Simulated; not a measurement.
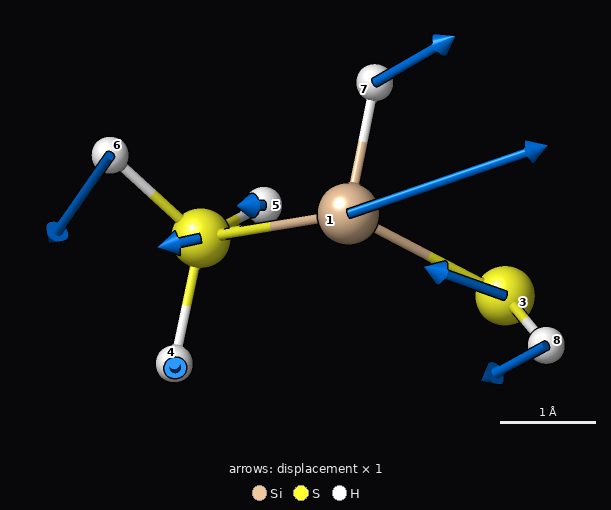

A relaxation of SiH₅S₂ (charge +1). The starting structure is drawn; blue arrows show the displacements, at their true length. The two geometries are superimposed by the best rigid fit.

A ball-and-stick model, seen at a tilt.

The calculation used RKS PBE-D4/def2-SVP. Set-up: force threshold 0.03 eV/Å; at most 250 steps.

Atoms of which element are displaced furthest, and by how much?

Answer. Silicon: up to 2.36 Å, against 1.63 Å for hydrogen.

What happened in the run?

Answer. Over 25 accepted moves (26 points after the start) the energy falls by 2.856 eV. Largest force component: 4.1 eV/Å at the start, 0.013 eV/Å at the end. The line search rejected the trial step at point 22 of the run, counted from 0. The largest move after the best rigid fit is that of the Si atom, 2.36 Å. Largest moves by element: Si 2.36 Å, H 1.63 Å, S 1.04 Å. Near-neighbour distances that change, for instance: S–Si 2.270 → 4.863 Å, S–S 3.349 → 3.033 Å, H–Si 1.420 → 1.546 Å, S–Si 2.056 → 2.182 Å. Bonds break: S–Si (2.27 → 4.86 Å). Bond angles that change, for instance: H–S–H 116.5° → 93.0°, H–S–H 116.0° → 94.4°, S–Si–H 101.4° → 86.3°. Among other motions, groups turn about S–Si by about 65°. The run took 27 s on 2 threads of Arm Neoverse V2 (shared host).
